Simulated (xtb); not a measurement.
Energy and gradient calculation, with input and output: C₃H₉Ge

System: C₃H₉Ge, multiplicity 4, SMILES CC[CH2][GeH2].
Method: GFN1-xTB (xtb 6.7.1).

The geometry is that of the parent species in another charge or spin state. The geometry comes from this level: GFN2-xTB.

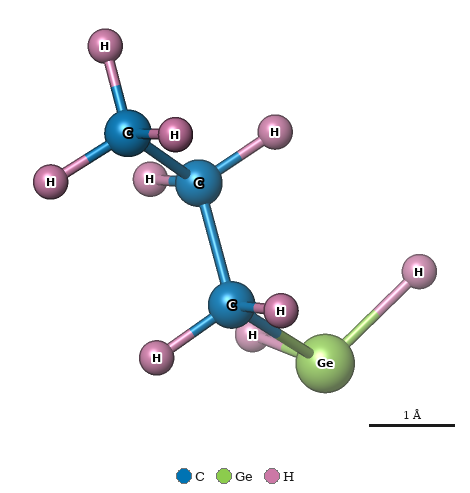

*The input geometry (ball-and-stick view, seen at a tilt). Sticks mark near contacts.*

### Input (start.xyz)
```
13

C     -0.99521     1.27961    -0.81078
C     -0.41899     0.26978     0.17907
C      0.77658    -0.45733    -0.40699
Ge     1.46803    -1.77288     0.97212
H     -1.32036     0.77867    -1.72041
H     -1.84994     1.79126    -0.37388
H     -0.24631     2.02259    -1.07695
H     -1.19259    -0.45386     0.44948
H     -0.12005     0.78949     1.09311
H      1.56992     0.24444    -0.66394
H      0.49791    -0.99428    -1.31409
H      0.19734    -2.57966     1.40141
H      1.63366    -0.91785     2.27184
```

### File xcontrol
```
$chrg 0
$spin 3
$end
```

Run as:
```bash
xtb start.xyz --gfn 1 -I xcontrol --grad > start.out 2> xtb.err
```

### Output
```
* xtb version 6.7.1
   ID    Z sym.   atoms
    1    6 C      1-3
    2   32 Ge     4
    3    1 H      5-13

           -------------------------------------------------
          |                Calculation Setup                |
           -------------------------------------------------

          program call               : xtb start.xyz --gfn 1 -I xcontrol --grad
          coordinate file            : start.xyz
          omp threads                :                     1

           -------------------------------------------------
          |                 G F N 1 - x T B                 |
           -------------------------------------------------

      * Hamiltonian:
        H0-scaling (s, p, d)           1.850000    2.250000    2.000000
        zeta-weighting                 0.000000
      * Dispersion:
        s8                             2.400000
        a1                             0.630000
        a2                             5.000000
        s9                             0.000000
      * Repulsion:
        kExp                           1.500000
        rExp                           1.000000
      * Coulomb:
        alpha                          2.000000
        third order                    atomic
        anisotropic                    false
      * Halogen bond correction:
        rad-scale                      1.300000
        damping                        0.440000

          ...................................................
          :                      SETUP                      :
          :.................................................:
          :  # basis functions                  40          :
          :  # atomic orbitals                  39          :
          :  # shells                           27          :
          :  # electrons                        25          :
          :  # halogen bonds                     0          :
          :  max. iterations                   250          :
          :  Hamiltonian                  GFN1-xTB          :
          :  restarted?                      false          :
          :  GBSA solvation                  false          :
          :  PC potential                    false          :
          :  electronic temp.          300.0000000     K    :
          :  accuracy                    1.0000000          :
          :  -> integral cutoff          0.2500000E+02      :
          :  -> integral neglect         0.1000000E-07      :
          :  -> SCF convergence          0.1000000E-05 Eh   :
          :  -> wf. convergence          0.2000000E-04 e    :
          :  Broyden damping             0.4000000          :
          :  net charge                          0          :
          :  unpaired electrons                  3          :
          ...................................................

 iter      E             dE          RMSdq      gap      omega  full diag
   1    -12.6472307 -0.126472E+02  0.695E+00    0.75       0.0  T
   2    -12.7046367 -0.574060E-01  0.427E+00    0.32       1.0  T
   3    -12.7001798  0.445689E-02  0.879E-01    0.61       1.0  T
   4    -12.6786817  0.214981E-01  0.975E-01    0.21       1.0  T
   5    -12.7038783 -0.251965E-01  0.399E-01    0.51       1.0  T
   6    -12.7051740 -0.129575E-02  0.241E-01    0.52       1.0  T
   7    -12.7063004 -0.112637E-02  0.586E-02    0.46       1.0  T
   8    -12.7063570 -0.565879E-04  0.150E-02    0.46       1.8  T
   9    -12.7063536  0.333435E-05  0.186E-02    0.46       1.5  T
  10    -12.7063571 -0.348615E-05  0.124E-02    0.46       2.2  T
  11    -12.7063590 -0.185421E-05  0.855E-03    0.45       3.2  T
  12    -12.7063603 -0.136610E-05  0.253E-03    0.45      10.9  T
  13    -12.7063605 -0.118478E-06  0.984E-04    0.45      28.2  T
  14    -12.7063605 -0.200049E-07  0.677E-05    0.45     409.9  T
  15    -12.7063605 -0.874323E-11  0.621E-05    0.45     446.9  T

   *** convergence criteria satisfied after 15 iterations ***

         #    Occupation            Energy/Eh            Energy/eV
      -------------------------------------------------------------
         1        2.0000           -0.6657203             -18.1152
       ...           ...                  ...                  ...
         8        2.0000           -0.5151305             -14.0174
         9        2.0000           -0.4915680             -13.3762
        10        2.0000           -0.4820069             -13.1161
        11        1.9300           -0.4422708             -12.0348
        12        1.0700           -0.4373574             -11.9011
        13        1.0000           -0.3421090              -9.3093
        14        0.9998           -0.1675810              -4.5601 (HOMO)
        15        0.0001           -0.1508649              -4.1052 (LUMO)
        16        0.0000           -0.1493066              -4.0628
        17                         -0.1380045              -3.7553
        18                         -0.1304812              -3.5506
        19                         -0.1207409              -3.2855
       ...                                ...                  ...
        39                          0.5000451              13.6069
      -------------------------------------------------------------
                  HL-Gap            0.0167160 Eh            0.4549 eV
             Fermi-level           -0.2995606 Eh           -8.1515 eV

 SCC (total)                   0 d,  0 h,  0 min,  0.011 sec
 SCC setup                      ...        0 min,  0.000 sec (  0.836%)
 Dispersion                     ...        0 min,  0.000 sec (  0.387%)
 classical contributions        ...        0 min,  0.000 sec (  0.106%)
 integral evaluation            ...        0 min,  0.002 sec ( 19.030%)
 iterations                     ...        0 min,  0.004 sec ( 41.171%)
 molecular gradient             ...        0 min,  0.004 sec ( 36.764%)
 printout                       ...        0 min,  0.000 sec (  1.537%)

         :::::::::::::::::::::::::::::::::::::::::::::::::::::
         ::                     SUMMARY                     ::
         :::::::::::::::::::::::::::::::::::::::::::::::::::::
         :: total energy             -12.554680283786 Eh    ::
         :: gradient norm              0.059232763878 Eh/a0 ::
         :: HOMO-LUMO gap              0.454866449943 eV    ::
         ::.................................................::
         :: SCC energy               -12.706360483285 Eh    ::
         :: -> electrostatic           0.003153745821 Eh    ::
         :: repulsion energy           0.155866632896 Eh    ::
         :: dispersion energy         -0.004186433397 Eh    ::
         :: halogen bond corr.         0.000000000000 Eh    ::
         :: add. restraining           0.000000000000 Eh    ::
         :: total charge               0.000000000000 e     ::
         :::::::::::::::::::::::::::::::::::::::::::::::::::::

           -------------------------------------------------
          |                Property Printout                |
           -------------------------------------------------

    * Orbital Energies and Occupations

         #    Occupation            Energy/Eh            Energy/eV
      -------------------------------------------------------------
         1        2.0000           -0.6657203             -18.1152
         2        2.0000           -0.6361754             -17.3112
         3        2.0000           -0.6108668             -16.6225
         4        2.0000           -0.5696580             -15.5012
         5        2.0000           -0.5607515             -15.2588
         6        2.0000           -0.5400285             -14.6949
         7        2.0000           -0.5223456             -14.2137
         8        2.0000           -0.5151305             -14.0174
         9        2.0000           -0.4915680             -13.3762
        10        2.0000           -0.4820069             -13.1161
        11        1.9300           -0.4422708             -12.0348
        12        1.0700           -0.4373574             -11.9011
        13        1.0000           -0.3421090              -9.3093
        14        0.9998           -0.1675810              -4.5601 (HOMO)
        15        0.0001           -0.1508649              -4.1052 (LUMO)
        16        0.0000           -0.1493066              -4.0628
        17                         -0.1380045              -3.7553
        18                         -0.1304812              -3.5506
        19                         -0.1207409              -3.2855
        20                         -0.0797189              -2.1693
        21                         -0.0666664              -1.8141
        22                         -0.0637885              -1.7358
        23                         -0.0611585              -1.6642
        24                         -0.0540588              -1.4710
        25                         -0.0311507              -0.8477
       ...                                ...                  ...
        39                          0.5000451              13.6069
      -------------------------------------------------------------
                  HL-Gap            0.0167160 Eh            0.4549 eV
             Fermi-level           -0.2995606 Eh           -8.1515 eV

  Mulliken/CM5 charges         n(s)   n(p)   n(d)
     1     -0.06882 -0.22126   1.013  3.056  0.000
     2     -0.02956 -0.14070   1.042  2.987  0.000
     3      0.01372 -0.08252   1.112  2.875  0.000
     4      0.01066 -0.12088   1.377  1.994  0.618
     5      0.03144  0.08358   0.969  0.000  0.000
     6      0.03990  0.09146   0.960  0.000  0.000
     7      0.03147  0.08363   0.969  0.000  0.000
     8      0.01928  0.07513   0.981  0.000  0.000
     9      0.01972  0.07559   0.980  0.000  0.000
    10      0.01294  0.06910   0.987  0.000  0.000
    11      0.01343  0.06952   0.987  0.000  0.000
    12     -0.04656  0.00916   1.047  0.000  0.000
    13     -0.04763  0.00818   1.048  0.000  0.000

Wiberg/Mayer (AO) data.
largest (>0.10) Wiberg bond orders for each atom

 ---------------------------------------------------------------------------
     #   Z sym  total        # sym  WBO       # sym  WBO       # sym  WBO
 ---------------------------------------------------------------------------
     1   6      3.984 --     7      0.990     5      0.990     6      0.978
                             2      0.955
     2   6      3.987 --     3      1.068     9      0.979     8      0.979
                             1      0.955
     3   6      3.676 --     2      1.068    11      0.978    10      0.978
                             4      0.547
     4  32      2.461 --    13      0.862    12      0.859     3      0.547
     5   1      1.007 --     1      0.990
     6   1      1.005 --     1      0.978
     7   1      1.007 --     1      0.990
     8   1      1.037 --     2      0.979
     9   1      1.036 --     2      0.979
    10   1      1.079 --     3      0.978
    11   1      1.077 --     3      0.978
    12   1      0.932 --     4      0.859
    13   1      0.933 --     4      0.862
 ---------------------------------------------------------------------------

Topologies differ in total number of bonds
Writing topology from bond orders to xtbtopo.mol

 dipole moment from electron density (au)
     X       Y       Z
  -0.8655   1.0770  -0.6516  total (Debye):    3.883

           -------------------------------------------------
          | TOTAL ENERGY              -12.554680283786 Eh   |
          | GRADIENT NORM               0.059232763878 Eh/α |
          | HOMO-LUMO GAP               0.454866449943 eV   |
           -------------------------------------------------

------------------------------------------------------------------------
------------------------------------------------------------------------
 total:
 *  cpu-time:     0 d,  0 h,  0 min,  0.017 sec
 * ratio c/w:     0.998 speedup
 SCF:
 *  cpu-time:     0 d,  0 h,  0 min,  0.011 sec
 * ratio c/w:     0.997 speedup
```

### Standard error
```
normal termination of xtb
```

### Summary

```csv
quantity,value
outcome,converged
electrons treated,25
total energy,−12.554680 hartree
dispersion energy,−0.004186 hartree
basis functions,40
largest force,2.263 eV/Å
dipole moment,3.88 D
hardware,"1 thread of Arm Neoverse V1, 24 GiB of memory available, shared host"
peak memory,0.072 GiB
```
